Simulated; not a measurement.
# Run report: CH$_{7}$FOSi$_{2}$, single-point calculation

- system: CH$_{7}$FOSi$_{2}$, multiplicity 4, SMILES CO[SiH](F)[SiH3]
- method: UKS B97/6-31G*

The geometry comes from this level: PBE0-D4/def2-TZVP.

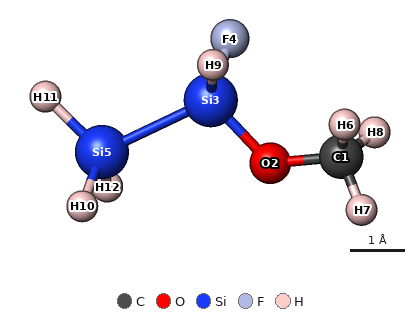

Fig. 1: The structure as given in the input (ball-and-stick view, seen at a tilt; atoms are numbered from 1 in the order of the input). Bond lengths as drawn: C–H 1.09 to 1.10 Å, C–O 1.41 Å, F–Si 1.60 Å, H–Si 1.49 Å, O–Si 1.63 Å and Si–Si 2.34 Å.

Input
```yaml
crystal:
  periodic: [false, false, false]
  atoms:
    - {symbol: C, position_ang: [-1.618480, 0.307735, 1.583000]}
    - {symbol: O, position_ang: [-0.906509, 0.257598, 0.363549]}
    - {symbol: Si, position_ang: [0.550366, -0.440876, 0.158446]}
    - {symbol: F, position_ang: [0.428320, -2.036786, 0.271978]}
    - {symbol: Si, position_ang: [1.281286, 0.132759, -1.986860]}
    - {symbol: H, position_ang: [-0.946705, 0.465215, 2.434576]}
    - {symbol: H, position_ang: [-2.322648, 1.139596, 1.534980]}
    - {symbol: H, position_ang: [-2.176518, -0.619314, 1.740718]}
    - {symbol: H, position_ang: [1.454257, -0.043898, 1.273934]}
    - {symbol: H, position_ang: [1.467757, 1.606073, -2.066967]}
    - {symbol: H, position_ang: [2.582421, -0.529378, -2.271090]}
    - {symbol: H, position_ang: [0.283353, -0.293724, -3.002364]}
basis:
  gaussian: {orbitals: "6-31G*"}
magnetization: {spin_polarized: true, initial_magnetization: 3}
hamiltonian: {xc: {name: B97}}
```

Run on 4 threads of Arm Neoverse V1, 23 GiB of memory available, shared host.

Run as:
```bash
dft run in.yaml --threads 4 --pin off --events-out ev --progress --plain --max-ram 10444MiB
```

The program's output
```
Error: a molecule whose nuclei and cores have a total charge of 58 cannot have a net charge of 0 together with 3 unpaired electrons
```

What the run reported

```csv
quantity,value
outcome,refused by the program
```

A setting was made wrong on purpose: the charge and multiplicity don't fit the number of electrons. The program refused the input: “a molecule whose nuclei and cores have a total charge of 58 cannot have a net charge of 0 together with 3 unpaired electrons”

The run behind this (12 atoms in its input) lasted 0.05 s of wall time on 4 threads of Arm Neoverse V1. The machine was shared with other jobs. The program was a development build.
